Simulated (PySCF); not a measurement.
# C$_{6}$H$_{9}$FOSi: what the fields show

Input file:

```
{"job": {"kind": "nmr", "xc": "PBE0", "basis": "pcSseg-1"}, "charge": 0, "multiplicity": 1}
C      3.401723    -0.660599     0.630554
C      2.250962    -0.697235     0.250863
C      0.866282    -0.697528    -0.177850
C      0.574225     0.383776    -1.240493
O     -0.762513     0.383624    -1.658043
C     -1.677732     0.914035    -0.739889
C     -1.955557    -0.057258     0.407917
F     -2.885140     0.510303     1.262411
Si    -0.317765    -0.447557     1.298866
H      4.421971    -0.632987     0.965496
H      0.619819    -1.678125    -0.625041
H      0.864818     1.377848    -0.845668
H      1.183406     0.192265    -2.136602
H     -2.612533     1.117408    -1.285558
H     -1.318973     1.878731    -0.326198
H     -2.390676    -0.979345    -0.019510
H     -0.387912    -1.652043     2.173813
H      0.102935     0.752990     2.078202
```

Launched as:

```sh
OMP_NUM_THREADS=1 python probes_run.py task.json out
```

Geometry: PBE0-D3(BJ)/def2-SVP.

All numbers below come from PBE0/pcSseg-1, SCF density, gas phase, non-relativistic (PySCF 2.14.0).

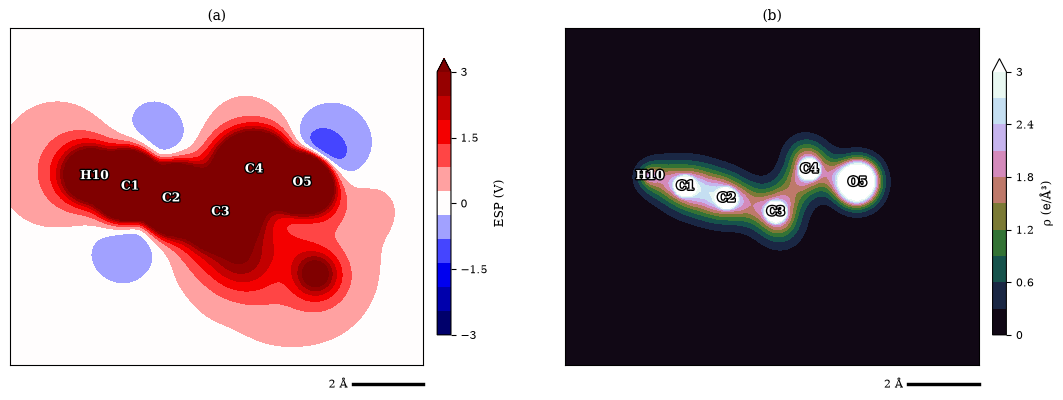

Figure 1. (a) electrostatic potential; (b) electron density on the plane of atoms C3, C4 and O5.

### What do the fields say about this system?

The section cuts through C, O and H sites. C–C (1.21 Å): ρ at the midpoint is about 2.7 e/Å³. C–O (1.40 Å): ρ is about 2.1 e/Å³ halfway, with its minimum of 1.8 e/Å³ about 0.5 Å from C. C–H (1.07 Å): the density is about 2 e/Å³ at the midpoint. In this plane, outside the dense part of the molecule, the potential is most negative (−1.2 V) near O5.

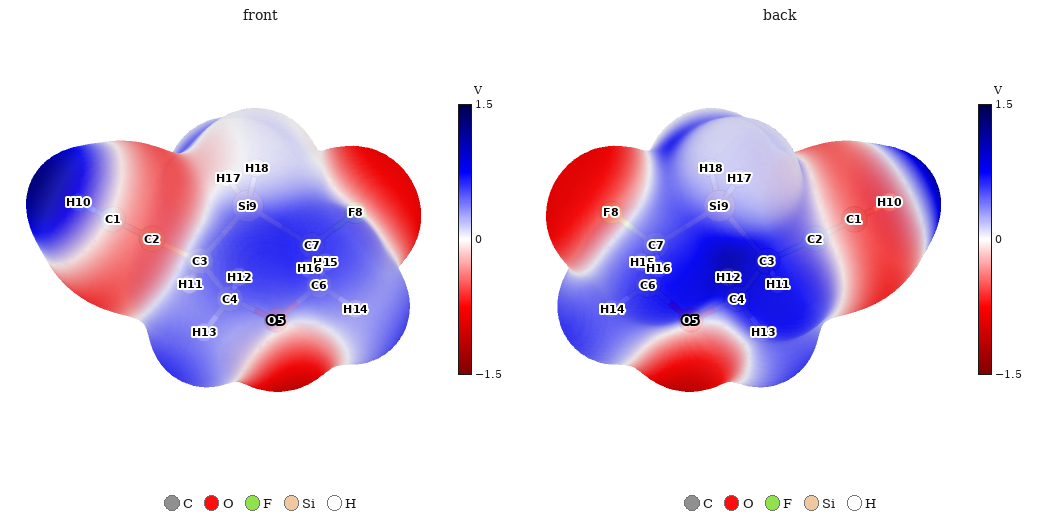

Figure 2. The electrostatic potential painted on the density surface at 0.001 e/bohr³, seen from the front and from behind; red is negative and blue positive.

### Where is the surface potential most negative and most positive?

The most negative region (about −1.0 V) lies over O5, the most positive (about +1.2 V) over H10. O5 is a likely acceptor of a hydrogen bond.

### How polar is the molecule by this calculation?

Its dipole moment is 0.99 D.

Timing: the PBE0/pcSseg-1 NMR shielding run behind this (18 atoms in its input) took 46 s on one thread of Arm Neoverse V1, with a peak memory of 0.96 GiB. The host was shared, so the time is rough.
